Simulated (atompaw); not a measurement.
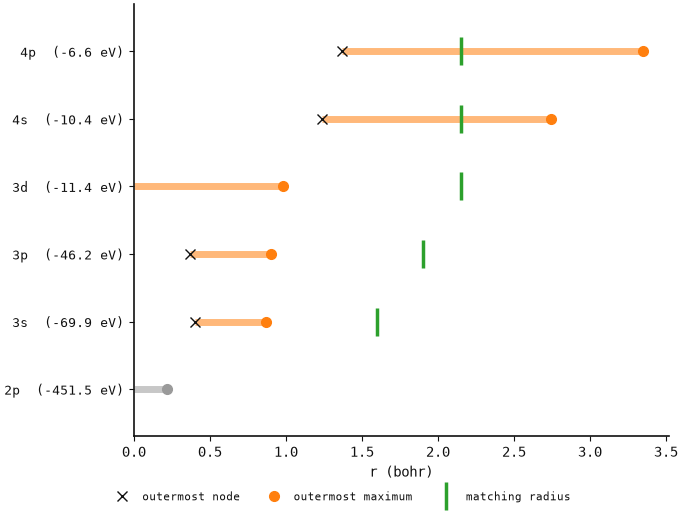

**Figure 1.** Outer shells of the all-electron reference atom: each bar runs from the outermost node (or the nucleus) to the outermost maximum of u(r); the tick is the radius chosen for the pseudo-wave. Shells without a tick have no pseudo-wave of their own. Levels, nodes and maxima are from ld1.x, scalar-relativistic.

- Radii against the shells: 3s: 1.60 bohr, outside the maximum; 3p: 1.90 bohr, outside the maximum; 3d: 2.15 bohr, outside the maximum; 4s: 2.15 bohr, between node and maximum; 4p: 2.15 bohr, between node and maximum.

# Pseudopotential generation for Ti

Titanium (Ti, Z = 22), core [Ne], reference valence 3s2 3p6 3d2 4s1 4p0 (an ion of charge +1), valence charge 12. Computed at this level: PAW (atompaw) potential, PBE, scalar-relativistic, made with atompaw 4.2.0.5.

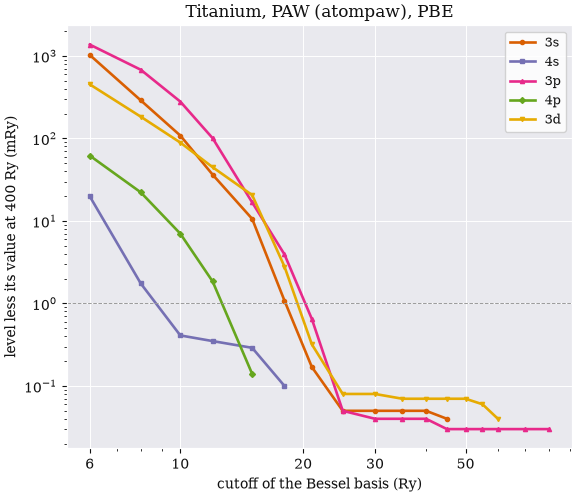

**Figure 2.** The pseudo-atom Hamiltonian at the reference potential is diagonalised in spherical Bessel functions (20 bohr box) up to the cutoff. Curves: distance of each valence level from its value at 400 Ry.

- Cutoffs from which each level stays within 1 mRy: 3s: 21 Ry; 4s: 10 Ry; 3p: 21 Ry; 4p: 15 Ry; 3d: 21 Ry.
- Cutoffs for 10 and 1 mRy in the occupation-weighted sum of levels: 21 Ry and 25 Ry, on the ladder of cutoffs that was run.

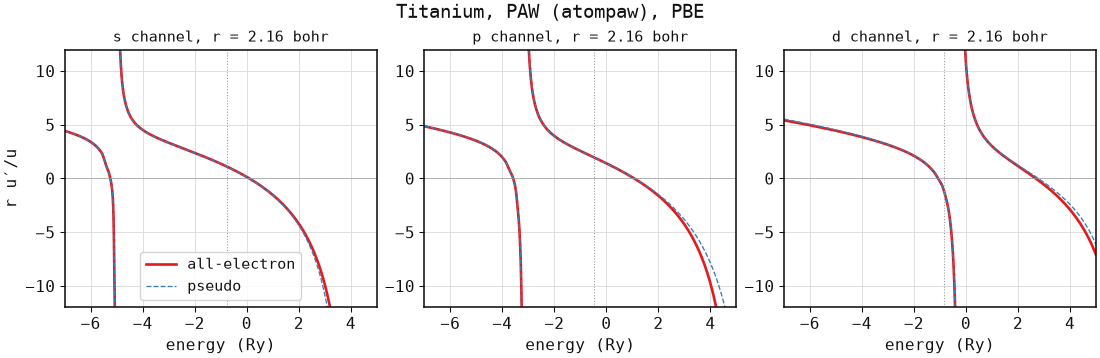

**Figure 3.** Logarithmic derivatives r u′/u at the test radius against energy, all-electron atom (solid) and pseudo-atom (dashed). Here u = r R(r). The dotted line marks the reference energy of the channel.

- Zeros of the logarithmic derivative: s: all-electron -5.2 and 0.1 Ry, pseudo -5.2 and 0.1 Ry; p: all-electron -3.6 and 1.1 Ry, pseudo -3.6 and 1.1 Ry; d: all-electron -1.1 and 2.7 Ry, pseudo -1.1 and 2.8 Ry.
- Ghost states: the plot shows none: pseudo and all-electron curves have the same branches in all channels drawn. The separate test gives: no ghost state below the valence levels in the s, p, d, f channels.

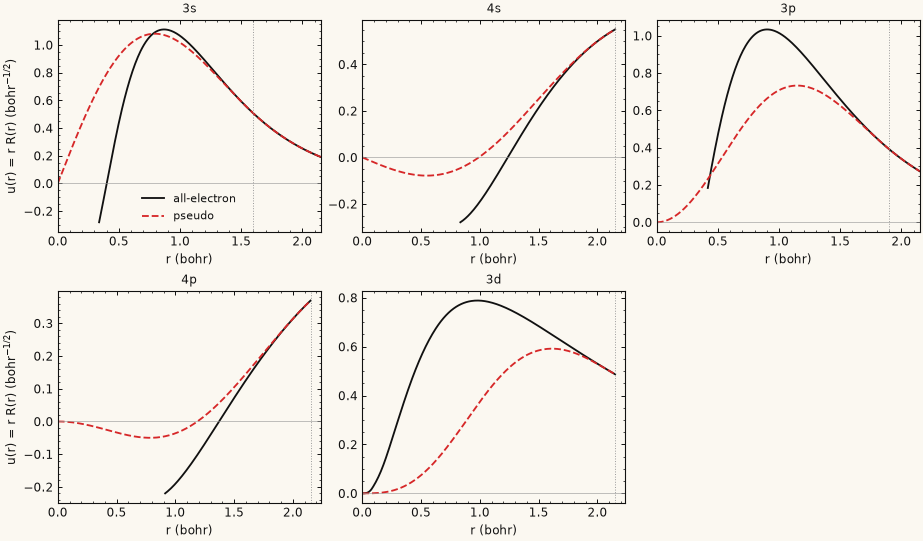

**Figure 4.** All-electron valence functions (solid) with their pseudo partners (dashed). Dotted lines mark the matching radii. The innermost oscillations of some all-electron curves aren't drawn. Pseudo-waves: 3s has no node; 4s has a node at about 1.0 bohr; 3p has no node; 4p has a node at about 1.2 bohr; 3d has no node. A node in 4s and 4p is allowed, since a lower shell of the same l is also in the valence.

Input and output of the run follow.

**Input file**
```
Ti 22
GGA-PBE scalarrelativistic loggrid 1500 logderivrange -7 5 301
4 4 3 0 0 0
4 0 1
4 1 0
3 2 2
0 0 0
c
c
v
v
c
v
v
v
2
2.15 1.85 1.65 1.48
n
n
y
0.15
n
custom polynom2 7 10 vanderbiltortho besselshape
bessel
1.60
2.15
1.90
2.15
2.15
2.15
```

The lines that ask for output files, and the closing END, are left off the end of the input.

Command:
```bash
atompaw < Ti.input > Ti.log
```

**Output**
```
 Completed calculations for Ti (AE)

 Exchange-correlation type: GGA, Perdew-Burke-Ernzerhof

 Radial integration grid is logarithmic
 r0 =   3.7230371E-04 h =   8.1906817E-03   n =      1500 rmax =   8.0000000E+01

 Scalar relativistic calculation

 AEatom converged in  27 iterations
   nz     =  22.00
   delta  =       7.254317852469E-17

 All Electron Orbital energies:
  n  l      occupancy      energy
  1  0      2.0000000E+00 -3.5839958E+02
  2  0      2.0000000E+00 -3.9996460E+01
  3  0      2.0000000E+00 -5.1389082E+00
  4  0      1.0000000E+00 -7.6077879E-01
  2  1      6.0000000E+00 -3.3185725E+01
  3  1      6.0000000E+00 -3.3921085E+00
  4  1      0.0000000E+00 -4.8549458E-01
  3  2      2.0000000E+00 -8.3552071E-01

 Total energy
   Total                    :    -1706.58892059797745

 ---
 Completed calculations for Ti (SC)

 Exchange-correlation type: GGA, Perdew-Burke-Ernzerhof

 Radial integration grid is logarithmic
 r0 =   3.7230371E-04 h =   8.1906817E-03   n =      1500 rmax =   8.0000000E+01

 Scalar relativistic calculation

 SCatom converged in   1 iterations
   nz     =  22.00
   delta  =       1.585042833454E-17

 Valence Electron Orbital energies:
  n  l      occupancy      energy
   3  0      2.0000000E+00 -5.1389082E+00
   4  0      1.0000000E+00 -7.6077879E-01
   3  1      6.0000000E+00 -3.3921085E+00
   4  1      0.0000000E+00 -4.8549458E-01
   3  2      2.0000000E+00 -8.3552071E-01

 Total energy
   Total                    :    -1706.58892060093763
   Valence                  :     -182.66693635882771

 PAW parameters:
       lmax =            2
         rc =    2.1592657774775876
        irc =         1059
   rc_shape =    1.8632244924687329
    rc_vloc =    1.6613238130390993
    rc_core =    1.4812969018181443
   Vloc: truncated form - Vps(r)=A.sin(qr)/r for r<rc
   Projector type: improved polynomial pseudization + Vanderbilt ortho.
   Bessel compensation charge shape zeroed at   1.8632E+00

 Number of basis functions     6
 No.   n  nodes  l      Energy         Cp coeff         Occ
  1    3    2    0   -0.5138908E+01 -0.3384921E+00  0.2000000E+01
  2    4    3    0   -0.7607788E+00  0.8197185E+01  0.1000000E+01
  3    3    1    1   -0.3392109E+01 -0.6977709E+00  0.6000000E+01
  4    4    2    1   -0.4854946E+00  0.3637220E+02  0.0000000E+00
  5    3    0    2   -0.8355207E+00 -0.6028546E+03  0.2000000E+01
  6  999    1    2    0.1500000E+00 -0.1012566E+03  0.0000000E+00

 Eigenvalues of overlap operator (in the basis of projectors):
    1        5.75526737E-01
    2        9.49465835E-01
    3        1.84464980E+00
    4        4.68767471E+01
    5        2.37745200E+02
    6        4.17965309E+04

 Orbital leakage outside PAW augmentation regions
   orb  is_core?  %out_of_sphere
   1 0    T           0.00
   2 0    T           0.00
   3 0    F           0.91
   4 0    F          83.73
   2 1    T           0.00
   3 1    F           2.39
   4 1    F          92.64
   3 2    F          18.79

 Summary of PAW energies
   Total valence energy     :   -182.66667460808381
   Smooth energy            :     34.62856787586410
   One center               :   -217.29524248394790
   Smooth kinetic           :     20.76252425806437
   Vloc energy              :      9.55149435328643
   Smooth exch-corr         :     -7.67006511832086
   One-center xc            :    -75.85006258662887
```

**Key numbers**

- outcome: generated
- cutoffs needed: 21 Ry and 25 Ry (the cutoffs, on a coarse ladder, from which the occupation-weighted sum of valence levels, in a spherical-Bessel basis at the reference potential, stays within 10 and 1 mRy of its value at 400 Ry); ghost states and empty shells don't enter this sum
- ghost test: no ghost state below the valence levels in the s, p, d, f channels (spherical-Bessel basis up to 400 Ry, 20 bohr box)
- lowest eigenvalue of the overlap operator S in a Bessel basis (separate test): 0.58 (s channel)
- overlap eigenvalues printed by atompaw (projector basis): 0.576, 0.949, 1.84, 46.9, 238, 4.18e+04
- share of each valence orbital outside the PAW sphere: 3s 1 %, 4s 84 %, 3p 2 %, 4p 93 %, 3d 19 %
- range over which the phases arctan(r u′/u) at the test radius agree within 0.05 rad (a looser test near the poles than one of phase shifts): s: over the whole range computed; p: over the whole range computed; d: up to about 2.2 Ry
- valence energy, all-electron and PAW: −182.6669 and −182.6667 Ry
- hardware: 1 CPU thread, shared host
- wall time: 3.9 s
